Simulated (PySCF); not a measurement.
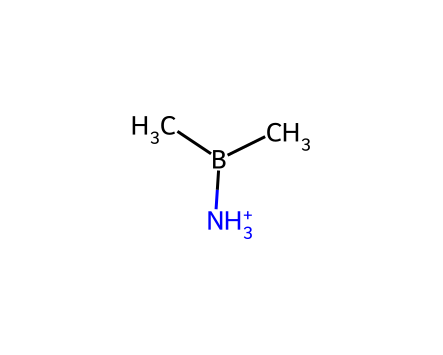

The drawing above gives the connectivity. State: charge +1, singlet. The computed structure is the end point of a PBE0-D3(BJ)/def2-SVP optimisation. No frequency run is at hand to confirm it as a minimum.

Describe the 3D structure.

Formula C₂H₉BN⁺. Its SMILES string is `CB(C)[NH3+]`. It has no ring. Coordination: 2 C tetrahedral; 1 B trigonal planar; 1 N tetrahedral.

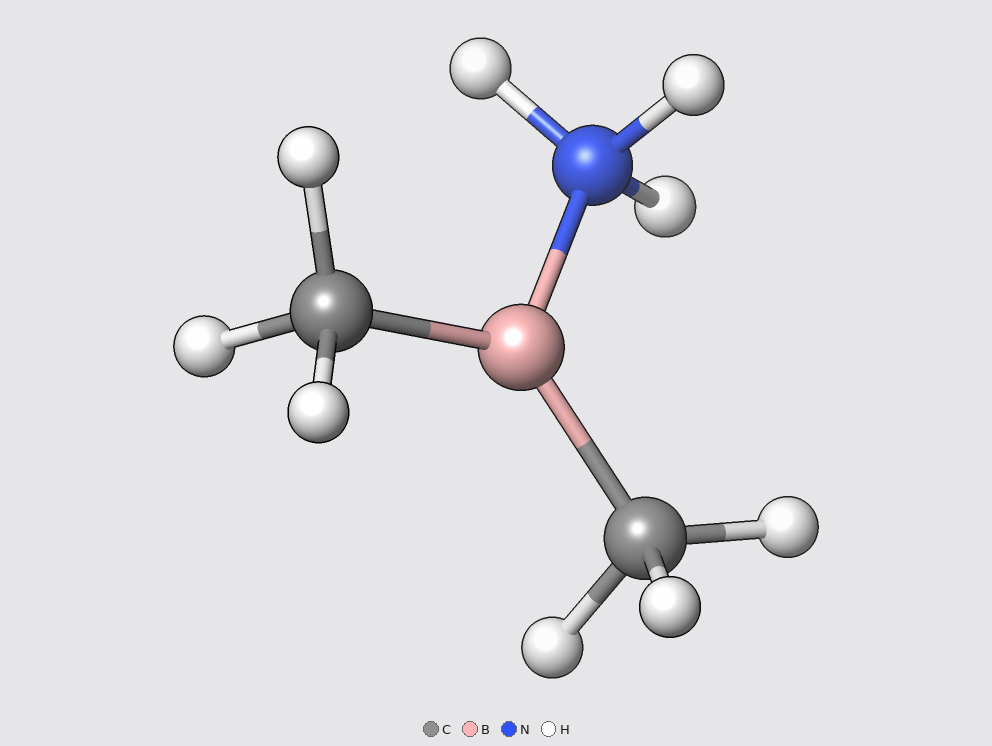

Time and hardware: the PBE0-D3(BJ)/def2-SVP geometry optimisation behind this (13 atoms in its input) needed 14 s of wall time on one thread (processor not recorded).
